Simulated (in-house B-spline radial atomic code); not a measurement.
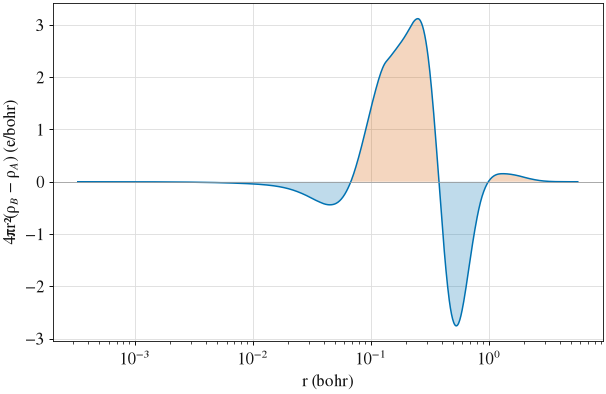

The promethium ion Pm³⁺ was computed in two configurations: [Ar] 3d10 4s2 4p5 4d10 4f5 5s2 5p6 (4p1/2: 2, 4p3/2: 3, 4f5/2: 2.1429, 4f7/2: 2.8571); [Ar] 3d9 4s2 4p6 4d10 4f5 5s2 5p6 (3d3/2: 3, 3d5/2: 6, 4f5/2: 2.1429, 4f7/2: 2.8571). The calculation used an in-house B-spline radial code at this level: Dirac-Coulomb relativistic LDA (MacDonald-Vosko exchange, VWN5), spherical fractional occupations, Fermi nucleus, basis-set limit.

The plot shows the radial density of run B less that of run A; on the logarithmic r axis, areas aren't charges.

Assign A and B and describe the change of the density.

Answer. A is [Ar] 3d9 4s2 4p6 4d10 4f5 5s2 5p6 (3d3/2: 3, 3d5/2: 6, 4f5/2: 2.1429, 4f7/2: 2.8571); B is [Ar] 3d10 4s2 4p5 4d10 4f5 5s2 5p6 (4p1/2: 2, 4p3/2: 3, 4f5/2: 2.1429, 4f7/2: 2.8571). B holds 0.83 electrons more than A where the difference is positive (most at r = 0.25 bohr) and 0.83 electrons fewer where it is negative (most at r = 0.53 bohr), with no net change. The energy of B less that of A is −814.6 eV.

Time and hardware: two timed runs behind this took 1.8 s of wall time each, on one thread (processor not recorded).
